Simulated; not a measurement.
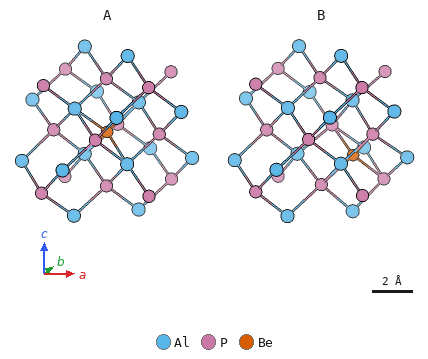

Two geometries of a defect cell of composition Al$_{32}$P$_{32}$Be (cell charge +1), drawn at one scale. One is the start of a relaxation, the other its converged end. The picture is a ball-and-stick view of the atoms within 5.8 Å of the atom that moves most (axes of the cell of the calculation (origin shifted)), seen slightly off an axis.

The calculation used DFT, PBEsol, PAW, plane waves. Set-up: plane-wave cutoff 420 eV; k-point mesh 1 × 1 × 1; mesh shifted by (0.25, 0.25, 0.25); collinear spin; atoms relaxed in a fixed cell; force threshold 0.03 eV/Å; at most 80 steps.

Which one is relaxed?

Structure B is the relaxed one. The atom that moves furthest is the Be atom (2.33 Å along [1 1 −1]). By element the largest moves are Be 2.33 Å, P 0.12 Å, Al 0.11 Å. The cell stays as it was. Among the contacts that change: Be–P 4.721 → 2.293 Å, Al–Be 2.380 → 4.761 Å, Al–Be 2.317 → 2.788 Å, Al–Be 2.388 → 2.855 Å. New bonds form, among them: Be–P (4.72 → 2.29 Å). Bonds break, among them: Al–Be (2.38 → 4.76 Å). Bond angles that change, for instance: P–Al–P 109.3° → 103.3°, P–Al–P 108.2° → 102.4°, P–Al–P 107.5° → 102.4°. Over 19 accepted moves (20 points after the start) the energy falls by 1.610 eV per cell of the calculation. Largest force component: 1.4 eV/Å at the start, 0.029 eV/Å at the end. 1 step only repeated the SCF at the same geometry.

Limits of the set-up: the cell is charged, on a uniform background, and energies carry no finite-size correction.

Run time: the run behind this (65 atoms in its input, 3 SCF iterations) took 15 s of wall time on one NVIDIA GB200 GPU, with 8 threads of Arm Neoverse V2. Command: `dft run in.yaml --threads 8 --pin off --max-ram 118750MiB --runs-dir r --events-out ev --progress --plain --backend cuda --devices 0, --max-vram 170GiB`. The host was shared with other jobs. The program was a development build.
